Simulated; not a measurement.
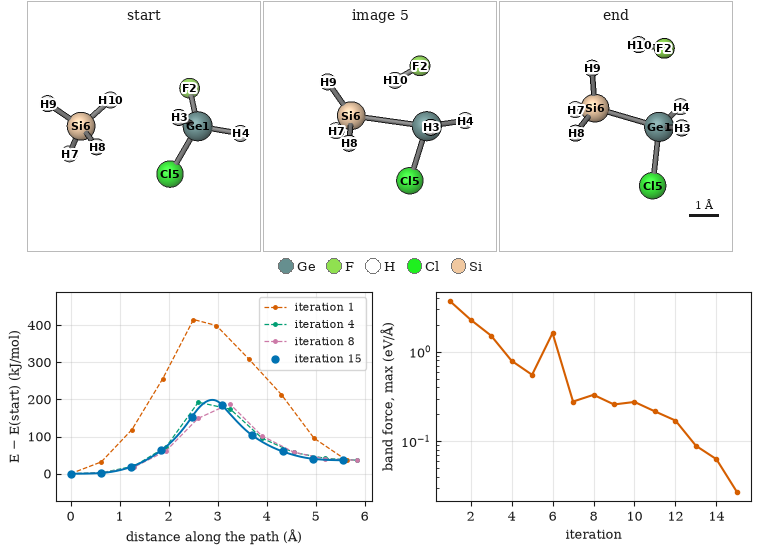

A nudged-elastic-band calculation for GeSiH6ClF, made up at the start of GeH2ClF and SiH4. Images are numbered from 0 (start) to 9 (end). The plot follows the band through its iterations. Style: ball-and-stick. Shown at a tilt.

These are results of RKS PBE0-D4/def2-SVP, not measurements. Settings: 8 movable images; no climbing image; force threshold 0.05 eV/Å; iteration limit 60; starting path through a guess of the saddle point.

Judge this run.

Answer. The run is converged, with reservations. The band converged in 15 iterations. The largest component of the band force went from 3.7 to 0.027 eV/Å. No image climbed, so unless symmetry puts the highest image on the saddle point, the true maximum along this path can be higher. The first iteration put the highest image at 415.2 kJ/mol. The energy climbs by 185.1 kJ/mol to image 5 and then falls by 148.8 kJ/mol, so the end point sits at +36.3 kJ/mol.

Limits of the set-up: the start holds two separate molecules, 2.9 Å apart at their closest, whose relative position is a soft coordinate.

The run took 4.1 min on 4 threads of Arm Neoverse V1, with other jobs on the host, peak memory 0.32 GiB.
